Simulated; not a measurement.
# Sb3Au: one candidate of a structure search, part 2 of 3

Aim: relax a trial structure of Sb3Au and see where it ends.

DFT PBE, scalar-relativistic, plane waves, PAW.

### Step 3. Rough relaxation on the coarse mesh

Contents of input.yaml:

```yaml
crystal:
  lattice:
    - [4.61451835, 0.0, 0.0]
    - [-2.30725917, 3.99629011, 0.0]
    - [0.0, 0.0, 6.9514943]
  atoms:
    - { symbol: Sb, position: [0.33333333, 0.66666667, 0.0] }
    - { symbol: Sb, position: [0.66666667, 0.33333333, 0.0] }
    - { symbol: Sb, position: [0.0, 0.0, 0.0] }
    - { symbol: Au, position: [0.0, 0.0, 0.5] }
basis:
  ecutwfc: 420
kpoints:
  mp_grid: { grid: [6, 6, 4] }
hamiltonian:
  xc: pbe
scf:
  occupations: { method: gaussian, width: 0.1 }
  lower_state_search: "off"
output:
  forces: true
  stress: true
  eigenvalues: true
relax:
  adjacent_minimum: "off"
  f_tol: 0.04
  max_steps: 70
  cell: { stress_tol: 0.4 }
```

Command:

```sh
$ dft run input.yaml --threads 1 --pin off --max-ram 2560MiB --backend cpu --events-out ev --progress --plain --runs-dir out
```

Standard output:

```text
Warning: RAYON_NUM_THREADS=1 ignored (pool sized by the plan → 1); use --threads N
Engine: dft, x86_64-unknown-linux-gnu
Pseudopotentials: kind: paw
Pseudopotential: Sb, paw, valence charge 15, recommended cutoff 420 eV (normal), Sb.paw
Pseudopotential: Au, paw, valence charge 19, recommended cutoff 420 eV (normal), Au.paw
Functional definition: PBE
  parameter kappa = 0.804
  parameter beta = 0.06672455060314922
  exchange = pbe_x(kappa = kappa, mu = beta*pi^2/3)
  correlation = pbe_c(beta = beta)
Crystal: 4 atoms, lattice volume = 128.192 Å³
Basis set: ecut = 420 eV, 2537 PW (Γ), exchange–correlation on 64×64×96 points (8 copies of the dense FFT grid, shifted against one another)
Bands: 39, of which v1, the nominal top of the filled ones, is band 32 counted from 1 (31 counted from 0)
Symmetry: 24 space group operations
Space group: P6/mmm (ITA 191), of the structure as read, at distance tolerance 5.0e-5 Å
k-points: 21 of 144
Non-local potential: Sb, projectors of the file, l = 0: 2, l = 1: 2, l = 2: 2, l = 3: 2
Non-local potential: Au, projectors of the file, l = 0: 3, l = 1: 2, l = 2: 2, l = 3: 1
PAW form: soft (Blöchl's): semilocal exchange-correlation on the pseudo side does not see the compensation charge
PAW one-centre angular grid: Sb, 590 points (default); XC on 64 Gauss nodes
PAW one-centre angular grid: Au, 590 points (default); XC on 64 Gauss nodes
Initial density: superposition of atomic densities (neutral atoms: chi_scale 0, normalization atom), corrected by the library's trained network
Initial wavefunctions: pseudopotential atomic-orbital guess
Functional: x = pbe(κ = 0.804, μ = 0.2195149727645171), c = pbe(β = 0.06672455060314922)
SCF iter   1: F=—  HF=-32594.486714 eV  |F-HF|=—  |Δ(HF+E_count)|=         —  Δρ=3.46e-3  dr2=2.69e-2  ethr=1.77e-3  ⟨swp⟩=8.8  Hψ=3857  notcnv=0  defer=3
preconditioner: auto → LDOS  [insulator: Δε(μ)=0.144 eV  Ē_g=7.895 eV  σ=0.100 eV  W_gap=0.69  n_scr=34 (ndim 8)  ℏωp=16.7 eV  f_vac=0.186  D(μ)=1.41/eV (n_scr^D=2)  ε∞_Penn≈5.5  β→1.0]
SCF iter   2: F=—  HF=-32594.491298 eV  |F-HF|=—  |Δ(HF+E_count)|=   4.58e-3  Δρ=3.69e-3  dr2=2.64e-2  ethr=4.20e-5  ⟨swp⟩=2.0  Hψ=1742  notcnv=0  defer=19
SCF iter   3: F=—  HF=-32594.485648 eV  |F-HF|=—  |Δ(HF+E_count)|=   5.65e-3  Δρ=1.02e-3  dr2=1.49e-3  ethr=4.13e-5  ⟨swp⟩=2.0  Hψ=1438  notcnv=0  defer=19
SCF iter   4: F=—  HF=-32594.485384 eV  |F-HF|=—  |Δ(HF+E_count)|=   2.63e-4  Δρ=1.26e-4  dr2=1.57e-5  ethr=2.32e-6  ⟨swp⟩=2.0  Hψ=1436  notcnv=0  defer=19
SCF iter   5: F=—  HF=-32594.485385 eV  |F-HF|=—  |Δ(HF+E_count)|=   6.64e-7  Δρ=2.32e-5  dr2=3.79e-7  ethr=2.45e-8  ⟨swp⟩=2.1  Hψ=1064  notcnv=0  defer=19
SCF iter   6: F=-32594.485386 eV  HF=-32594.485386 eV  |F-HF|=1.07e-8  |Δ(HF+E_count)|=   6.91e-7  Δρ=5.35e-6  dr2=2.32e-8  ethr=1.56e-10  ⟨swp⟩=11.3  Hψ=4134  notcnv=0
SCF 1 converged in 6 iterations: F = -32594.485386 eV  dr2 = 2.32e-8
relax step   1: F+E_penalty+E_count = -32594.48538579 eV  Δ(F+E_penalty+E_count) = +0.000e0 eV  max|allowed force component| = 1.095e-17 eV/Å  Δτ_max = 0.0000 Å  P = +27.141 GPa  Ω = 128.192 Å³  (6 SCF iters, dr2 threshold 1.00e-7 eV, accepted)
Crystal: 4 atoms, lattice volume = 139.901 Å³
Basis set: ecut = 420 eV, 2717 PW (Γ), exchange–correlation on 64×64×96 points (8 copies of the dense FFT grid, shifted against one another)
Initial density: handed on by an earlier stage of this run
Initial wavefunctions: those handed on with the density
iter 1 solved again at ethr=5.47e-4 eV; its pass at ethr=3.10e-3 eV (dr2=3.50e-1 eV) is discarded
SCF iter   1: F=—  HF=-32597.204820 eV  |F-HF|=—  |Δ(HF+E_count)|=         —  Δρ=6.85e-3  dr2=3.51e-1  ethr=5.47e-4  ⟨swp⟩=1.2  Hψ=4737  notcnv=0
preconditioner: auto → LDOS  [insulator: Δε(μ)=0.171 eV  Ē_g=7.503 eV  σ=0.100 eV  W_gap=0.64  n_scr=34 (ndim 8)  ℏωp=16.0 eV  f_vac=0.201  D(μ)=1.59/eV (n_scr^D=2)  ε∞_Penn≈5.6  β→1.0]
SCF iter   2: F=—  HF=-32597.191701 eV  |F-HF|=—  |Δ(HF+E_count)|=   1.31e-2  Δρ=7.95e-3  dr2=3.30e-1  ethr=5.47e-4  ⟨swp⟩=2.9  Hψ=1431  notcnv=0  defer=3
SCF iter   3: F=—  HF=-32597.139781 eV  |F-HF|=—  |Δ(HF+E_count)|=   5.19e-2  Δρ=9.83e-4  dr2=1.92e-3  ethr=5.16e-4  ⟨swp⟩=2.0  Hψ=1183  notcnv=0  defer=22
SCF iter   4: F=—  HF=-32597.139466 eV  |F-HF|=—  |Δ(HF+E_count)|=   3.15e-4  Δρ=3.73e-4  dr2=2.21e-4  ethr=3.01e-6  ⟨swp⟩=2.0  Hψ=1442  notcnv=0  defer=22
SCF iter   5: F=—  HF=-32597.139503 eV  |F-HF|=—  |Δ(HF+E_count)|=   3.77e-5  Δρ=1.32e-4  dr2=9.16e-5  ethr=3.46e-7  ⟨swp⟩=2.0  Hψ=1028  notcnv=0  defer=22
SCF iter   6: F=—  HF=-32597.139495 eV  |F-HF|=—  |Δ(HF+E_count)|=   8.01e-6  Δρ=3.29e-5  dr2=6.76e-6  ethr=1.43e-7  ⟨swp⟩=2.0  Hψ=961  notcnv=0  defer=22
SCF iter   7: F=—  HF=-32597.139494 eV  |F-HF|=—  |Δ(HF+E_count)|=   7.82e-7  Δρ=9.10e-6  dr2=4.80e-7  ethr=1.06e-8  ⟨swp⟩=2.0  Hψ=913  notcnv=0  defer=22
SCF iter   8: F=-32597.139494 eV  HF=-32597.139494 eV  |F-HF|=2.02e-8  |Δ(HF+E_count)|=   5.80e-8  Δρ=2.43e-6  dr2=2.20e-8  ethr=6.25e-10  ⟨swp⟩=9.9  Hψ=3291  notcnv=0
SCF 2 converged in 8 iterations: F = -32597.139494 eV  dr2 = 2.20e-8
relax step   2: F+E_penalty+E_count = -32597.13949441 eV  Δ(F+E_penalty+E_count) = -2.654e0 eV  max|allowed force component| = 4.644e-18 eV/Å  Δτ_max = 0.0000 Å  P = +13.541 GPa  Ω = 139.901 Å³  energy of the carried Pulay correction = -3.325e-3 eV  (8 SCF iters, dr2 threshold 4.00e-7 eV, accepted)
Crystal: 4 atoms, lattice volume = 148.004 Å³
Basis set: ecut = 420 eV, 2909 PW (Γ), exchange–correlation on 64×64×96 points (8 copies of the dense FFT grid, shifted against one another)
iter 1 solved again at ethr=1.74e-4 eV; its pass at ethr=3.10e-3 eV (dr2=1.11e-1 eV) is discarded
SCF iter   1: F=—  HF=-32598.748490 eV  |F-HF|=—  |Δ(HF+E_count)|=         —  Δρ=4.41e-3  dr2=1.11e-1  ethr=1.74e-4  ⟨swp⟩=1.4  Hψ=4929  notcnv=0
preconditioner: auto → LDOS  [metal: Δε(μ)=0.012 eV  Ē_g=7.098 eV  σ=0.100 eV  W_gap=0.07  n_scr=34 (ndim 8)  ℏωp=15.6 eV  f_vac=0.202  D(μ)=3.88/eV (n_scr^D=22)  β→1.0]
SCF iter   2: F=—  HF=-32598.726560 eV  |F-HF|=—  |Δ(HF+E_count)|=   2.19e-2  Δρ=1.80e-3  dr2=4.26e-3  ethr=1.74e-4  ⟨swp⟩=2.0  Hψ=1141  notcnv=0
SCF iter   3: F=—  HF=-32598.727022 eV  |F-HF|=—  |Δ(HF+E_count)|=   4.62e-4  Δρ=1.08e-3  dr2=2.07e-3  ethr=6.66e-6  ⟨swp⟩=2.0  Hψ=1648  notcnv=0
SCF iter   4: F=—  HF=-32598.726714 eV  |F-HF|=—  |Δ(HF+E_count)|=   3.07e-4  Δρ=5.09e-4  dr2=4.38e-4  ethr=3.23e-6  ⟨swp⟩=2.0  Hψ=1461  notcnv=0
SCF iter   5: F=—  HF=-32598.726604 eV  |F-HF|=—  |Δ(HF+E_count)|=   1.10e-4  Δρ=9.61e-5  dr2=1.87e-5  ethr=6.84e-7  ⟨swp⟩=2.0  Hψ=1423  notcnv=0
SCF iter   6: F=—  HF=-32598.726602 eV  |F-HF|=—  |Δ(HF+E_count)|=   1.74e-6  Δρ=2.12e-5  dr2=9.30e-7  ethr=2.92e-8  ⟨swp⟩=2.0  Hψ=1384  notcnv=0
SCF iter   7: F=-32598.726602 eV  HF=-32598.726602 eV  |F-HF|=6.00e-10  |Δ(HF+E_count)|=   8.26e-8  Δρ=4.98e-6  dr2=3.23e-8  ethr=6.25e-10  ⟨swp⟩=9.6  Hψ=3582  notcnv=0
SCF 3 converged in 7 iterations: F = -32598.726602 eV  dr2 = 3.23e-8
relax step   3: F+E_penalty+E_count = -32598.72660220 eV  Δ(F+E_penalty+E_count) = -1.587e0 eV  max|allowed force component| = 5.710e-18 eV/Å  Δτ_max = 0.0000 Å  P = +5.047 GPa  Ω = 148.004 Å³  energy of the carried Pulay correction = -5.560e-3 eV  (7 SCF iters, dr2 threshold 4.00e-7 eV, accepted)
[... from here on, the SCF cycles and remarks between the steps are left out ...]
relax step   4: F+E_penalty+E_count = -32599.46802062 eV  Δ(F+E_penalty+E_count) = -7.414e-1 eV  max|allowed force component| = 1.373e-17 eV/Å  Δτ_max = 0.0000 Å  P = +1.556 GPa  Ω = 148.001 Å³  energy of the carried Pulay correction = -5.716e-3 eV  (6 SCF iters, dr2 threshold 4.00e-7 eV, accepted)
relax step   5: F+E_penalty+E_count = -32599.94889884 eV  Δ(F+E_penalty+E_count) = -4.809e-1 eV  max|allowed force component| = 9.252e-18 eV/Å  Δτ_max = 0.0000 Å  P = +0.023 GPa  Ω = 144.555 Å³  energy of the carried Pulay correction = -4.981e-3 eV  (6 SCF iters, dr2 threshold 4.00e-7 eV, accepted)
relax step   6: F+E_penalty+E_count = -32600.29145127 eV  Δ(F+E_penalty+E_count) = -3.426e-1 eV  max|allowed force component| = 9.252e-18 eV/Å  Δτ_max = 0.0000 Å  P = -0.196 GPa  Ω = 139.250 Å³  energy of the carried Pulay correction = -3.721e-3 eV  (6 SCF iters, dr2 threshold 4.00e-7 eV, accepted)
relax step   7: F+E_penalty+E_count = -32600.43373518 eV  Δ(F+E_penalty+E_count) = -1.423e-1 eV  max|allowed force component| = 1.243e-17 eV/Å  Δτ_max = 0.0000 Å  P = +0.834 GPa  Ω = 133.332 Å³  energy of the carried Pulay correction = -2.229e-3 eV  (6 SCF iters, dr2 threshold 4.00e-7 eV, accepted)
relax step   8: F+E_penalty+E_count = -32600.43682994 eV  Δ(F+E_penalty+E_count) = -3.095e-3 eV  max|allowed force component| = 1.446e-17 eV/Å  Δτ_max = 0.0000 Å  P = -0.396 GPa  Ω = 136.137 Å³  energy of the carried Pulay correction = -3.013e-3 eV  (5 SCF iters, dr2 threshold 4.00e-7 eV, accepted)
relax step   9: F+E_penalty+E_count = -32600.43853798 eV  Δ(F+E_penalty+E_count) = -1.708e-3 eV  max|allowed force component| = 9.252e-18 eV/Å  Δτ_max = 0.0000 Å  P = +0.004 GPa  Ω = 135.246 Å³  energy of the carried Pulay correction = -2.763e-3 eV  (5 SCF iters, dr2 threshold 4.00e-7 eV, accepted)
relax step  10: F+E_penalty+E_count = -32600.51248833 eV  Δ(F+E_penalty+E_count) = -7.395e-2 eV  max|allowed force component| = 1.793e-17 eV/Å  Δτ_max = 0.0000 Å  P = +1.070 GPa  Ω = 135.246 Å³  stress off target by 1.61e0 GPa  SCF on the basis re-selected at this cell (its energy is not comparable with the rows above)  (7 SCF iters)
relax step  11: F+E_penalty+E_count = -32600.52862010 eV  Δ(F+E_penalty+E_count) = -1.613e-2 eV  max|allowed force component| = 2.776e-17 eV/Å  Δτ_max = 0.0000 Å  P = +0.358 GPa  Ω = 137.490 Å³  energy of the carried Pulay correction = -4.187e-4 eV  (5 SCF iters, dr2 threshold 4.00e-7 eV, accepted)
relax step  12: F+E_penalty+E_count = -32600.53039959 eV  Δ(F+E_penalty+E_count) = -1.779e-3 eV  max|allowed force component| = 2.197e-17 eV/Å  Δτ_max = 0.0000 Å  P = -0.008 GPa  Ω = 138.769 Å³  energy of the carried Pulay correction = -6.702e-4 eV  (5 SCF iters, dr2 threshold 4.00e-7 eV, accepted)
iter 1 solved again at ethr=1.15e-7 eV; its pass at ethr=3.10e-3 eV (dr2=7.34e-5 eV) is discarded
SCF iter   1: F=—  HF=-32600.530518 eV  |F-HF|=—  |Δ(HF+E_count)|=         —  Δρ=1.02e-4  dr2=4.90e-7  ethr=1.15e-7  ⟨swp⟩=3.5  Hψ=5609  notcnv=0
preconditioner: auto → LDOS  [metal: Δε(μ)=0.045 eV  Ē_g=7.201 eV  σ=0.100 eV  W_gap=0.24  n_scr=28 (ndim 8)  ℏωp=16.1 eV  f_vac=0.133  D(μ)=3.46/eV (n_scr^D=20)  β→1.0]
SCF iter   2: F=—  HF=-32600.530982 eV  |F-HF|=—  |Δ(HF+E_count)|=   4.64e-4  Δρ=4.69e-6  dr2=3.57e-8  ethr=7.65e-10  ⟨swp⟩=2.1  Hψ=1506  notcnv=0
SCF iter   3: F=—  HF=-32600.530982 eV  |F-HF|=—  |Δ(HF+E_count)|=   1.27e-9  Δρ=1.76e-6  dr2=5.84e-9  ethr=5.58e-11  ⟨swp⟩=2.0  Hψ=1498  notcnv=0
SCF iter   4: F=—  HF=-32600.530982 eV  |F-HF|=—  |Δ(HF+E_count)|=   3.43e-9  Δρ=1.59e-6  dr2=3.47e-9  ethr=4.00e-12  ⟨swp⟩=7.1  Hψ=3312  notcnv=0
SCF iter   5: F=-32600.530982 eV  HF=-32600.530982 eV  |F-HF|=1.27e-9  |Δ(HF+E_count)|=   2.07e-9  Δρ=2.55e-7  dr2=5.68e-11  ethr=4.00e-12  ⟨swp⟩=5.0  Hψ=2621  notcnv=0
SCF 13 converged in 5 iterations: F = -32600.530982 eV  dr2 = 5.68e-11
relax step  13: F+E_penalty+E_count = -32600.53098157 eV  Δ(F+E_penalty+E_count) = -5.820e-4 eV  max|allowed force component| = 1.850e-17 eV/Å  Δτ_max = 0.0000 Å  P = -0.014 GPa  Ω = 138.769 Å³  stress off target by 2.81e-2 GPa  SCF on the basis re-selected at this cell (its energy is not comparable with the rows above)  (5 SCF iters)
basis re-selected at this cell: Δ(F+E_penalty+E_count) = -5.820e-4 eV, ΔP = -0.007 GPa vs the last step (what re-selecting the basis moved, of the pressure what is left beyond the Pulay correction that the steps carried, after the strain that the cell walked since its last selection, with what the two solves' SCF thresholds leave and, on support functions, any second-order correction that the steps lacked; it is no measure of the basis error at this ecutwfc). This SCF's stress stands 2.81e-2 GPa from its target on what of the cell is left free (relax.cell.stress_tol is 4.00e-1 GPa) and its largest allowed force component is 1.85e-17 eV/Å (relax.f_tol is 4.00e-2 eV/Å): within both
SCF converged after 5 iterations
Free energy (F): -32600.530982 eV
Harris-Foulkes:  -32600.530982 eV  (|F-HF|=1.27e-9)
Internal energy: -32600.513657 eV  (E = F + TS)
E sigma→0 (E₀):  -32600.522320 eV
Entropy (-TS):   -0.017324 eV (-4.331 meV/atom)
Fermi energy:    7.706235 eV
--- Per-component energies (eV) ---
  E_band       = -1041.471620
  E_kinetic    = 1223.959898
  E_local      = -8674.443117  (includes V_loc(G=0)·N_el)
  E_nonlocal   = 1158.902773
  E_hartree    = 3827.302657
  E_xc         = -641.090725
  E_vxc        = -560.628740  (∫ρ·V_xc dr)
  E_paw        = -23431.861628  (= ΣΔE_a)
  E_vpaw       = -1843.869556  (= ΣTr[D̂ρ^β])
  E_aug_tail   = 0.001416  (compensation charges beyond the density's cutoff)
  E_ewald      = -6063.284931
  E_smearing   = -0.017324  (= −TS)
  E_closure    = 0.000000  (closes the sum)
  Σ components = -32600.530982   (vs F -32600.530982, Δ=0.00e0)
--- Forces (eV/Å), atoms counted from 1 ---
  atom   1  Sb     0.00000000     0.00000000     0.00000000
  atom   2  Sb     0.00000000    -0.00000000     0.00000000
  atom   3  Sb    -0.00000000     0.00000000     0.00000000
  atom   4  Au    -0.00000000    -0.00000000     0.00000000
  max |Σ_I F_I| component: 5.26e-30 eV/Å
--- Stress (GPa, compression-positive) ---
       -0.028055      -0.000000       0.000000
       -0.000000      -0.028055       0.000000
        0.000000       0.000000       0.013353
  P = ⅓ Tr σ = -0.0143 GPa (-0.143 kbar)
--- Band table (eV; the first three rows and the last of 21) ---
  k-point 0: bands = ["-96.7922", "-48.5195", "-48.1066", "-48.1066", "-21.7859", "-21.7859", "-21.6749", "-21.6616", "-21.6616", "-21.5887", "-21.5887", "-21.5514", "-21.5514", "-21.4976", "-21.4976", "-21.4869", "-21.4700", "-21.4700", "-21.4393", "-4.3631", "-0.2435", "0.7439", "4.3644", "4.3644", "4.3708", "4.3708", "4.4170", "4.4170", "4.5157", "5.0181", "5.3049", "5.3049", "7.1170", "8.1738", "9.1901", "13.6643", "13.6643", "14.2171", "14.2199"]
  k-point 1: bands = ["-96.7922", "-48.5199", "-48.1066", "-48.1066", "-21.7859", "-21.7859", "-21.6691", "-21.6612", "-21.6612", "-21.5887", "-21.5887", "-21.5513", "-21.5513", "-21.4977", "-21.4977", "-21.4865", "-21.4700", "-21.4700", "-21.4392", "-4.2652", "-0.0193", "0.7636", "2.9973", "3.6870", "3.6870", "4.4818", "4.4818", "4.6225", "5.1844", "5.1844", "5.2957", "5.2957", "7.6510", "8.9241", "10.0522", "12.2657", "12.2657", "13.8663", "13.8663"]
  k-point 2: bands = ["-96.7922", "-48.5203", "-48.1066", "-48.1066", "-21.7859", "-21.7859", "-21.6634", "-21.6608", "-21.6608", "-21.5887", "-21.5887", "-21.5514", "-21.5514", "-21.4977", "-21.4977", "-21.4861", "-21.4700", "-21.4700", "-21.4391", "-4.1606", "0.3915", "0.7836", "1.8076", "3.4305", "3.4305", "4.2837", "4.6600", "4.6600", "4.9963", "4.9963", "5.7889", "5.7889", "7.8344", "8.6883", "11.4030", "11.4030", "13.4916", "13.4916", "13.5116"]
  k-point 20: bands = ["-96.7922", "-48.5203", "-48.1066", "-48.1066", "-21.7972", "-21.7972", "-21.6830", "-21.6605", "-21.6605", "-21.5953", "-21.5643", "-21.5643", "-21.5196", "-21.5005", "-21.4834", "-21.4834", "-21.4690", "-21.4584", "-21.4584", "-2.2653", "-1.8560", "-1.8560", "2.0298", "4.0438", "4.0438", "4.9500", "4.9500", "5.4000", "5.6433", "6.2304", "6.2304", "6.4194", "6.4194", "11.2256", "11.2995", "11.2995", "12.3972", "12.3972", "14.2271"]
--- Relaxed structure (11 steps of the walk, 11 accepted, 2 SCFs on fresh bases) ---
  F+E_penalty+E_count = -32600.53098157 eV   max|allowed force component| = 1.850e-17 eV/Å   (the final SCF, on the basis selected at the relaxed cell)
  cell:  # Å, volume = 138.7690 Å³
    - [5.495244946003063, -3.4377163268676072e-9, 0.0]
    - [-2.7476224700243823, 4.7590217249755575, 0.0]
    - [0.0, 0.0, 5.306249797395836]
  atoms:
    - { symbol: Sb, position: [0.33333333333333337, 0.6666666666666665, 0.0] }
    - { symbol: Sb, position: [0.6666666666666667, 0.33333333333333326, 0.0] }
    - { symbol: Sb, position: [-2.3161470836342503e-34, -1.805039190318395e-34, 0.0] }
    - { symbol: Au, position: [1.0505110083422462e-34, 4.4270994255938886e-35, 0.5] }
```

Wall time 29 s (1 thread of AMD EPYC 9R45 (Zen 5), shared host); peak memory 0.51 GiB.

Step by step:

| step | energy from step 1 (eV/cell) | largest force component (eV/Å) | pressure (GPa) | volume (Å³) |
| --- | --- | --- | --- | --- |
| 1 | 0.0000 | 0.0000 | 27.14 | 128.19 |
| 2 | -2.6541 | 0.0000 | 13.54 | 139.90 |
| 3 | -4.2412 | 0.0000 | 5.05 | 148.00 |
| 4 | -4.9826 | 0.0000 | 1.56 | 148.00 |
| 5 | -5.4635 | 0.0000 | 0.02 | 144.56 |
| 6 | -5.8061 | 0.0000 | -0.20 | 139.25 |
| 7 | -5.9483 | 0.0000 | 0.83 | 133.33 |
| 8 | -5.9514 | 0.0000 | -0.40 | 136.14 |
| 9 | -5.9532 | 0.0000 | 0.00 | 135.25 |
| 10 | -6.0271 | 0.0000 | 1.07 | 135.25 |
| 11 | -6.0432 | 0.0000 | 0.36 | 137.49 |
| 12 | -6.0450 | 0.0000 | -0.01 | 138.77 |
| 13 | -6.0456 | 0.0000 | -0.01 | 138.77 |

Step 1 is the start. Steps 10, 13 each repeat the geometry before them on a plane-wave basis chosen anew, so the energy can jump there without any move.

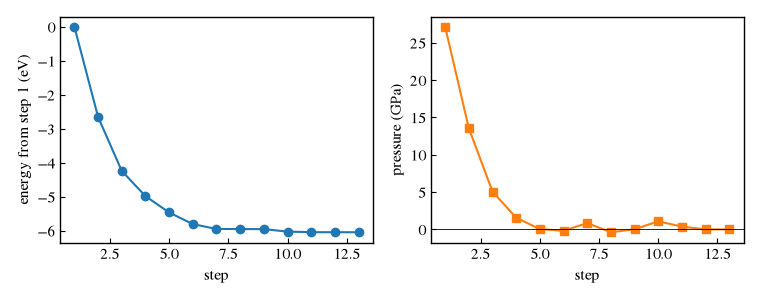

Energy and pressure along the relaxation.

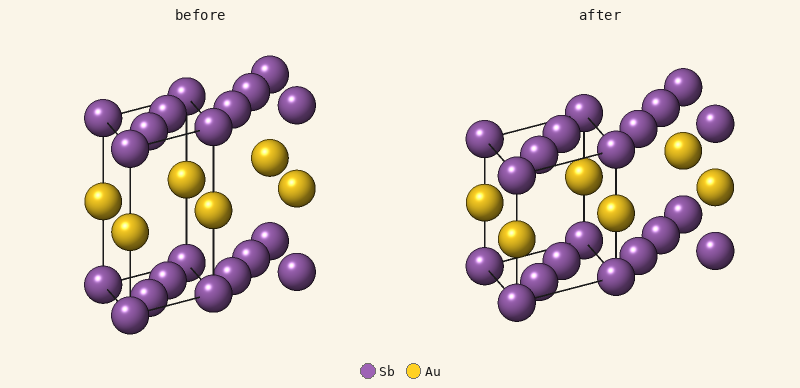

Before and after, at one scale.

|  | before | after | change |
| --- | --- | --- | --- |
| a (Å) | 4.615 | 5.495 | +19.1 % |
| b (Å) | 4.615 | 5.495 | +19.1 % |
| c (Å) | 6.951 | 5.306 | -23.7 % |
| volume (Å³/atom) | 32.05 | 34.69 | +8.3 % |
| shortest distance (Å) | 2.664 | 2.653 | -0.4 % |
| space group (0.01 Å) | P6/mmm | P6/mmm | same |

Forces and stress were held to the start's 24 operations: a distortion of lower symmetry was not tested.

(Continued in part 3 of 3.)
